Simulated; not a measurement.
Single-point calculation, with input and output: CH₄ClGeO (charge +1)

CH₄ClGeO, charge +1, computed with BLYP/def2-SVP, RKS.

The geometry was optimised with PBE0/def2-SVP.

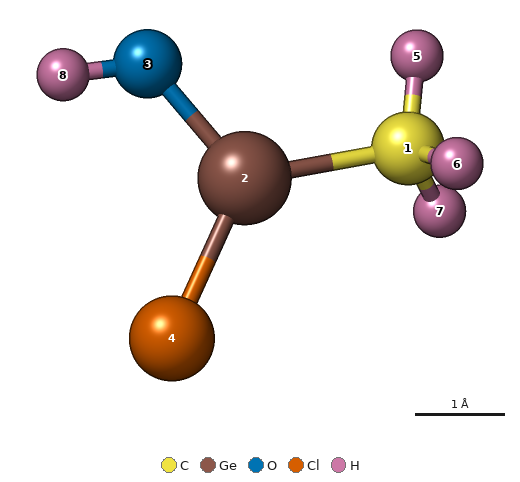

The structure (ball-and-stick view, seen at a tilt; atoms are numbered from 1 in the order of the input). Sticks mark near contacts. Bond lengths as drawn: Cl–Ge 2.08 Å, C–Ge 1.90 Å, C–H 1.10 Å, Ge–O 1.71 Å and H–O 0.97 Å.

## Results in brief

| quantity | value |
| --- | --- |
| outcome | converged |
| total energy | −2652.238325 hartree |
| basis functions | 98 |
| SCF solution under orbital rotations | stable |
| hardware | 1 thread of Arm Neoverse V2, 24 GiB of memory available, shared host |
| wall time | 2.1 s |
| peak memory | 0.12 GiB |

## Input
```yaml
crystal:
  periodic: [false, false, false]
  atoms:
    - {symbol: C, position_ang: [0.128084, 1.288492, -0.084708]}
    - {symbol: Ge, position_ang: [-0.170209, -0.583996, -0.184254]}
    - {symbol: O, position_ang: [0.462715, -1.555646, 1.066836]}
    - {symbol: Cl, position_ang: [-1.204600, -1.573022, -1.689232]}
    - {symbol: H, position_ang: [0.682925, 1.494171, 0.842134]}
    - {symbol: H, position_ang: [0.704114, 1.594530, -0.972703]}
    - {symbol: H, position_ang: [-0.848815, 1.797430, -0.091152]}
    - {symbol: H, position_ang: [0.337986, -2.519060, 1.057179]}
basis:
  gaussian:
    orbitals: def2-SVP
total_charge: 1
hamiltonian:
  xc: {name: BLYP}
```

Command:
```bash
dft run job.yaml --threads 1 --pin off --max-ram 3480MiB --events-out events.jsonl --progress --plain --runs-dir runs
```

## The program's output
```
Functional definition: BLYP
  name "BLYP"
  parameter beta = 0.0042
  parameter a = 0.04918
  parameter b = 0.132
  parameter c = 0.2533
  parameter d = 0.349
  exchange = b88_x(beta = beta)
  correlation = lyp_c(a = a, b = b, c = c, d = d)
1079 factors; their error is unknown
mean field evaluation 1: about -72149.4242 eV, gradient 1.0e2 eV
mean field evaluation 2: about -72024.2703 eV, gradient 2.2e2 eV
mean field evaluation 4: about -72169.9824 eV, gradient 2.2e1 eV
mean field evaluation 8: about -72171.1424 eV, gradient 2.7e-1 eV
mean field evaluation 16: about -72171.0812 eV, gradient 1.3e-4 eV
mean field -72171.08117081 eV, -2652.2383137113 hartree, gradient 3.8e-5 eV, S^2 0.000000; 0 other end points of the search recorded, 0 dependent functions left out
reference -72171.08147699 eV, -2652.2383249633 hartree; 33, 33 occupied and 65, 65 virtual orbitals, 1079 factors
Total energy: -72171.08147699 eV, -2652.2383249633 hartree
```
